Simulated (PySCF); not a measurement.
## Geometry relaxation, with input and output: GeNH2F

GeNH2F, multiplicity 3, computed with PBE0-D3(BJ)/def2-SVP geometry optimisation, gas phase (PySCF 2.14.0).

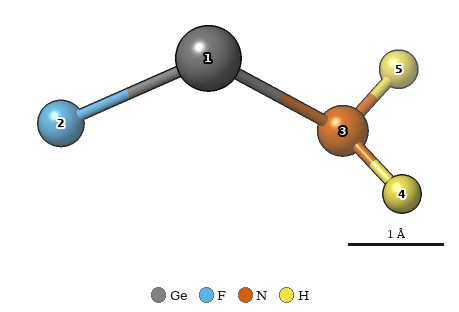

Figure 1. The input geometry (ball-and-stick view, seen at a tilt; atoms are numbered from 1 in the order of the input). Sticks mark near contacts. Bond lengths as drawn: F–Ge 1.87 Å, Ge–N 1.89 Å and H–N 1.01 to 1.05 Å.

### Input
```
{"job": {"xc": "PBE0", "basis": "def2-SVP", "d3": "d3bj", "grid": 2, "kind": "geom", "shake": 0.01}, "charge": 0, "multiplicity": 3}
Ge    -0.942889     0.774446     0.162316
F     -0.659436     0.984126     2.002869
N      0.407770    -0.430125    -0.387293
H      1.128540    -0.045259    -1.044633
H      0.090964    -1.320013    -0.753964
```

The first line tells a small driver script what to run in PySCF; the rest is the geometry in Å.

Hardware: 1 CPU thread, shared host.

Run as:
```bash
OMP_NUM_THREADS=1 python <driver script> task.json out
```

### Log
```
step   0  E = -2231.94160320  max force = 0.040674
step   1  E = -2231.94808805  max force = 0.012326
step   2  E = -2231.94843977  max force = 0.002077
step   3  E = -2231.94849002  max force = 0.000849
step   4  E = -2231.94850142  max force = 0.000204
optimisation converged
```

### Trajectory as extended XYZ (Å, eV, eV/Å), 5 frames, from step=0 to step=4
```
5
Properties=species:S:1:pos:R:3:forces:R:3 step=0 energy=-60734.22454
Ge   -0.9429    0.7744    0.1623    0.7220  -0.0678   2.0916
F    -0.6594    0.9841    2.0029   -0.4858  -0.1059  -2.0214
N     0.4078   -0.4301   -0.3873    0.7919   0.7882  -0.6168
H     1.1285   -0.0453   -1.0446   -0.8157  -0.3189   0.6780
H     0.0910   -1.3200   -0.7540   -0.2125  -0.2955  -0.1314
5
Properties=species:S:1:pos:R:3:forces:R:3 step=1 energy=-60734.40100
Ge   -0.8486    0.7231    0.2397    0.0196  -0.1599  -0.6338
F    -0.8126    1.0849    1.9438    0.0998   0.0247   0.4306
N     0.4711   -0.4650   -0.3784   -0.1129   0.0023   0.1821
H     1.1159   -0.0510   -1.0494    0.0327   0.0839  -0.0334
H     0.0992   -1.3289   -0.7765   -0.0392   0.0490   0.0545
5
Properties=species:S:1:pos:R:3:forces:R:3 step=2 energy=-60734.41057
Ge   -0.8522    0.7228    0.2135   -0.0575   0.0610   0.0625
F    -0.7977    1.0773    1.9401    0.0393  -0.0519  -0.1068
N     0.4682   -0.4627   -0.3697    0.0191   0.0066   0.0222
H     1.1141   -0.0479   -1.0422   -0.0012  -0.0079   0.0117
H     0.0926   -1.3263   -0.7624    0.0002  -0.0078   0.0105
5
Properties=species:S:1:pos:R:3:forces:R:3 step=3 energy=-60734.41194
Ge   -0.8577    0.7280    0.2053   -0.0437   0.0408   0.0214
F    -0.7868    1.0710    1.9303    0.0167  -0.0162  -0.0258
N     0.4642   -0.4597   -0.3663    0.0214   0.0002   0.0058
H     1.1143   -0.0491   -1.0372   -0.0038  -0.0186   0.0021
H     0.0908   -1.3270   -0.7528    0.0093  -0.0062  -0.0036
5
Properties=species:S:1:pos:R:3:forces:R:3 step=4 energy=-60734.41225
Ge   -0.8623    0.7339    0.2008   -0.0055   0.0048  -0.0019
F    -0.7784    1.0688    1.9256    0.0026   0.0015   0.0043
N     0.4610   -0.4579   -0.3649    0.0008   0.0007   0.0105
H     1.1143   -0.0531   -1.0358    0.0006  -0.0043  -0.0082
H     0.0903   -1.3285   -0.7464    0.0014  -0.0027  -0.0047
```

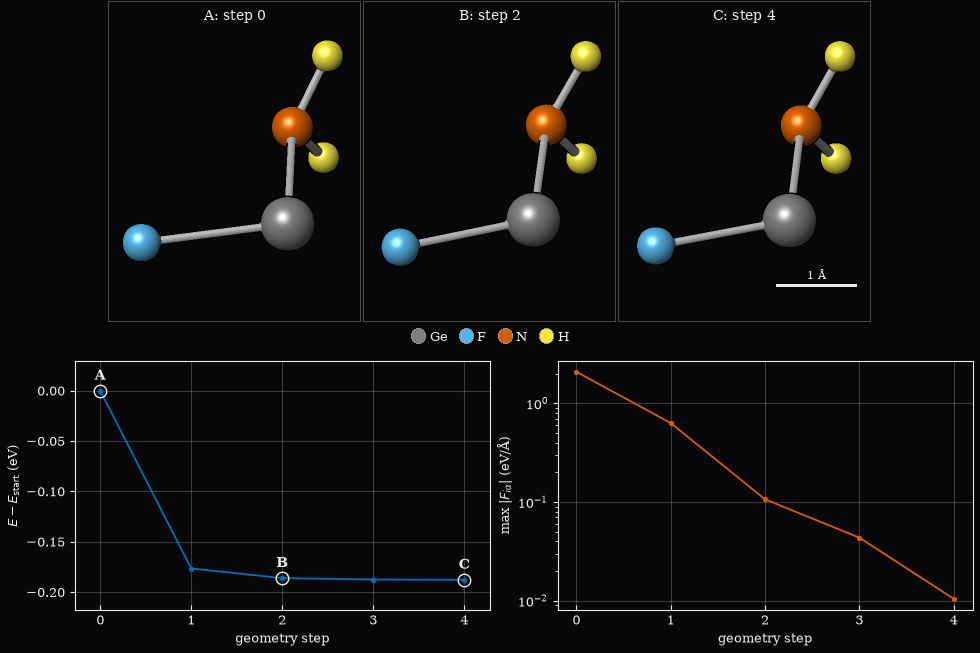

Figure 2. Frames of the relaxation (ball-and-stick view, seen at a tilt) above the curves, on which the letters mark them (steps are counted from 0).

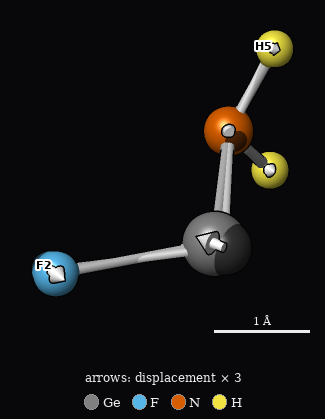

Figure 3. Start (faint) and end (solid) with the displacements as white arrows, magnified 3 times (ball-and-stick view, seen at a tilt). The two geometries are laid on each other by the best rigid fit. The atom that moves furthest after the best rigid fit is Ge1 (0.13 Å). By element the largest moves are Ge 0.13 Å, F 0.08 Å, N 0.05 Å, H 0.05 Å. Among the contacts that change: Ge1–F2 1.874 → 1.759 Å, N3–H4 1.049 → 1.020 Å, Ge1–N3 1.891 → 1.869 Å, N3–H5 1.013 → 1.020 Å. Among the angles that change: F2–Ge1–N3 104.4° → 112.6°, Ge1–N3–H4 116.1° → 113.6°. The energy falls by 0.188 eV in 4 geometry steps. The largest force component goes from 2.1 to 0.011 eV/Å. (Atoms are counted from 1 in the order of the input.)

### Results in brief

```json
{"quantity": "outcome", "value": "converged"}
{"quantity": "total energy", "value": "−2231.948501 hartree"}
{"quantity": "⟨S²⟩", "value": "2.006"}
{"quantity": "dipole moment", "value": "3.72 D"}
{"quantity": "point group", "value": "Cs"}
{"quantity": "wall time", "value": "15 s"}
{"quantity": "peak memory", "value": "0.36 GiB"}
```

Hardware: one thread of Arm Neoverse V2. The machine was shared with other jobs.
